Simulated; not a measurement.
```xyz
7

Zn    0.2780   -0.5926    1.1047
H     0.4283   -0.3429    2.6059
O     0.3080   -1.1994   -0.6105
H    -0.0050    2.3225   -0.6302
Se   -1.2082    1.4859   -0.4542
H     0.7944   -2.0040   -0.8300
H    -0.5956    0.3304   -1.1855
```

Computed with RKS B3LYP/def2-SVP.

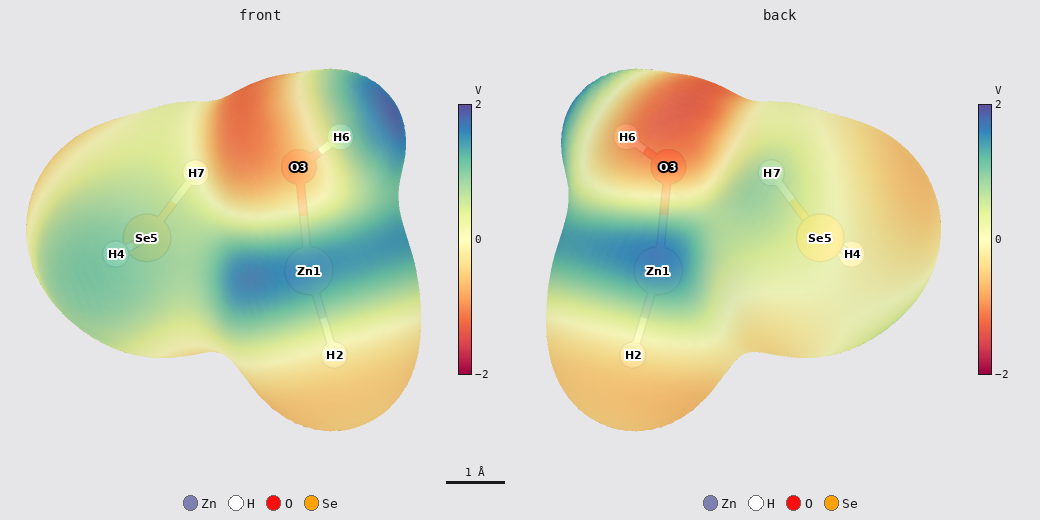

H2OZn···H2Se. The electrostatic potential painted on the density surface at 0.002 e/bohr³, seen from the front and from behind; the colour scale runs from red (negative) to blue (positive).

**Describe the electrostatic potential map.**

The most negative region (about −1.3 V) lies over O3, the most positive (about +1.8 V) over H6. O3 is a likely acceptor of a hydrogen bond.

Timing: the B3LYP/def2-SVP relaxation behind this (7 atoms in its input) needed 33 s of wall time on 2 threads of AMD EPYC 9R45 (Zen 5), with a peak memory of 0.24 GiB. The host was shared with other jobs. The program was a development build.
